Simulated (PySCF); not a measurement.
Dy⁵⁴⁺: atomic calculation

- system: Dy⁵⁴⁺, configuration 1s2 2s2 2p6 3s2, multiplicity 1.
- method: unrestricted revPBE, even-tempered 16s10p4d4f, non-relativistic, point nucleus (PySCF)

Input file:
```python
from pyscf import gto, scf, dft, mp, cc
mol = gto.M(atom="Dy 0 0 0", charge=54, spin=0, symmetry="D2h",
            basis=gto.etbs([(0, 16, 14, 2.5), (1, 10, 18, 2.5), (2, 4, 65, 2.7), (3, 4, 97, 2.7)]))
mf = dft.UKS(mol, xc="PBE_R,PBE")
mf.irrep_nelec = {'Ag': (3, 3), 'B1u': (1, 1), 'B2u': (1, 1), 'B3u': (1, 1)}
mf.kernel()
```

The script is an equivalent of what the driver set up; the driver started from orbitals of its own, so the log can be shorter than this script's would be, and it computed the properties (radii, ⟨L²⟩, response) afterwards. It held the occupations shell by shell, which the script's counts by irreducible representation don't always enforce.

Hardware: 1 CPU thread, shared host.

The program's output (extracts):
```
damping factor = 0
level_shift factor = 0
DIIS = <class 'pyscf.scf.diis.CDIIS'>
diis_start_cycle = 1
diis_space = 10
diis_damp = 0
SCF conv_tol = 1e-09
SCF conv_tol_grad = None
number electrons alpha = 6  beta = 6
XC functionals = PBE_R,PBE
    Y. Zhang and W. Yang.,  Phys. Rev. Lett. 80, 890 (1998)
    J. P. Perdew, K. Burke, and M. Ernzerhof.,  Phys. Rev. Lett. 77, 3865 (1996)
    J. P. Perdew, K. Burke, and M. Ernzerhof.,  Phys. Rev. Lett. 78, 1396 (1997)
cycle= 1 E= -8519.83497121939  delta_E= -0.00593  |g|= 0.00849  |ddm|= 0.0145
cycle= 2 E= -8519.83497133792  delta_E= -1.19e-07  |g|= 0.000438  |ddm|= 0.000118
cycle= 3 E= -8519.83497133833  delta_E= -4.11e-10  |g|= 9.62e-06  |ddm|= 6.18e-06
converged SCF energy = -8519.83497133833  <S^2> = -7.9936058e-15  2S+1 = 1
```

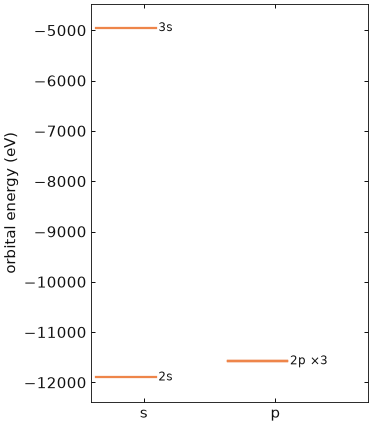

Fig. 1: Orbital energies of the mean field, from the top down to −11.90 keV, by angular momentum; ×n counts the orbitals under one label. The highest filled orbital is 3s at −4955 eV, the lowest empty one p at −4842 eV.

Summary:

- outcome: converged
- total energy: −8519.8350 hartree
- kinetic energy: 8519.0995 hartree
- SCF iterations: 3

Remarks:

Relativity is left out, which matters for an atom this heavy.
